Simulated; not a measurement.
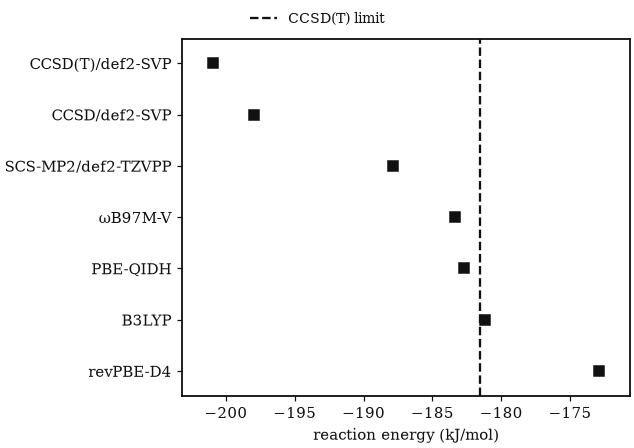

Electronic reaction energy of B₃H₃F₂ (BB(F)BF) + CH₅N (CN) → CH₆BN (BNC) + B₂H₂F₂ (FBBF) (SMILES in brackets) at several levels (functionals in def2-TZVPP unless a basis is named), isolated molecules at PBE0-D4 triple-zeta geometries, minima by their frequencies, no zero-point or thermal terms. The line is frozen-core CCSD(T) at the basis limit (MP2 extrapolated from triple and quadruple zeta, plus CCSD(T) less MP2 in a smaller set). PBE-QIDH holds a correlation term that converges slowly with the basis, so part of the distance to the limit is basis error. No dispersion term is added to PBE-QIDH and B3LYP. The distance of CCSD(T)/def2-SVP, CCSD/def2-SVP and SCS-MP2/def2-TZVPP to the limit includes basis error.

What do zero-point energy and temperature add?

Zero-point change 3.2 kJ/mol; at 298.15 K and 1 bar the CCSD(T) limit plus thermal terms gives an enthalpy of reaction of −180.6 and a free energy of −175.5 kJ/mol (harmonic PBE0-D4 modes, ideal gas).

Give the values.

```
             level  kJ/mol  less CCSD(T) limit
  CCSD(T)/def2-SVP  −200.9               −19.4
     CCSD/def2-SVP  −198.0               −16.4
SCS-MP2/def2-TZVPP  −187.9                −6.3
           ωB97M-V  −183.3                −1.8
          PBE-QIDH  −182.7                −1.2
             B3LYP  −181.2                 0.4
         revPBE-D4  −172.9                 8.7
     CCSD(T) limit  −181.6                 0.0
```

Note: one conformer of each flexible molecule.
